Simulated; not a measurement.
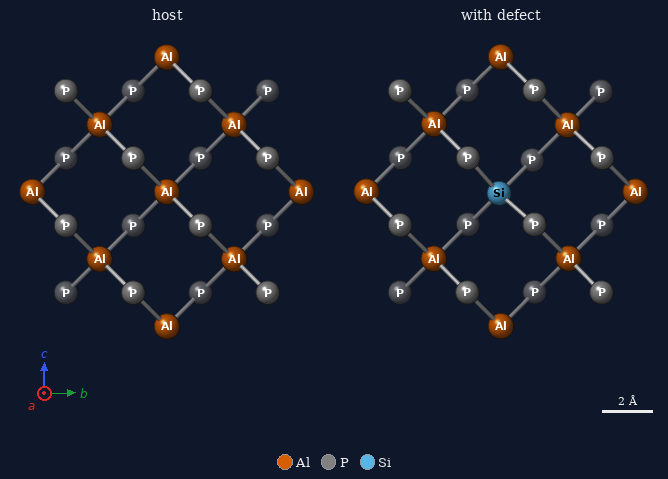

Left: perfect AlP. Right: the same region with one point defect, after relaxing the atoms in a supercell of 64 sites. A ball-and-stick model of the atoms within 6.0 Å of one point, in a slice 3.4 Å thick across the line of sight, seen along the a axis.

Method: DFT, PBEsol, PAW, plane waves. Set-up: plane-wave cutoff 420 eV; k-point mesh 1 × 1 × 1; mesh shifted by (0.25, 0.25, 0.25); no spin polarisation. Fermi-Dirac smearing of 0.01 eV. A uniform background neutralises the charged cell. The axes drawn are those of the host's conventional cell.

**What kind of defect was made?**

An aluminium atom is replaced by silicon.

The charge state of the cell is −1.

**How does the lattice respond?**

In the host the Al atom has 4 P at 2.37 Å; the Si atom ends with 4 P at 2.30 to 2.33 Å. Of the host's atoms, a phosphorus atom moves furthest from its site, by 0.16 Å. The Si atom itself moves 0.12 Å from where it was put.

Limits of the set-up: the cell is charged, on a uniform background, and energies carry no finite-size correction.

Timing: a run of the PBEsol relaxation behind this (64 atoms in its input) took 3.3 s on one NVIDIA GB200 GPU, with 8 threads of Arm Neoverse V2. The machine was shared with other jobs. The program was a development build.
